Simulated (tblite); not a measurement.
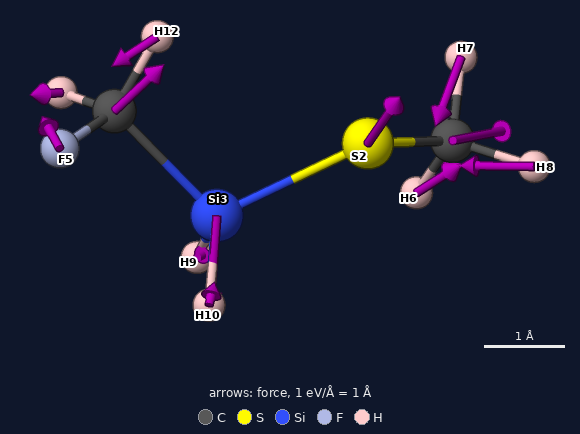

Starting geometry of C2H7FSSi with the computed forces as purple arrows. The picture is a ball-and-stick view, seen at a tilt.

These are results of GFN2-xTB geometry optimisation, gas phase (tblite 0.8.0), not measurements. 

What follows when this structure is relaxed?

It isn't relaxed: the largest force vector, on a C atom, is 1.50 eV/Å. The final displacements have little in common with the starting forces (cosine between the two patterns 0.08). The atom that moves furthest after the best rigid fit is the S atom (1.34 Å). By element the largest moves are S 1.34 Å, H 1.05 Å, F 0.83 Å, Si 0.35 Å, C 0.19 Å. Among the contacts that change: C–H 1.123 → 1.084 Å, C–S 1.790 → 1.820 Å, S–Si 2.110 → 2.140 Å, C–Si 1.887 → 1.907 Å. Bond angles that change, for instance: C–S–Si 115.7° → 99.3°, F–C–H 112.4° → 106.6°, S–Si–H 115.1° → 109.3°. Among other motions, groups turn about C–S by about 70°, S–Si by about 60°, C–Si by about 60°. Over 165 geometry steps the energy falls by 0.436 eV.

Run time: the GFN2-xTB geometry optimisation behind this (12 atoms in its input) took 0.73 s of wall time on one thread of Arm Neoverse V2, with a peak memory of 0.18 GiB. The host was shared with other jobs, which can slow a run.
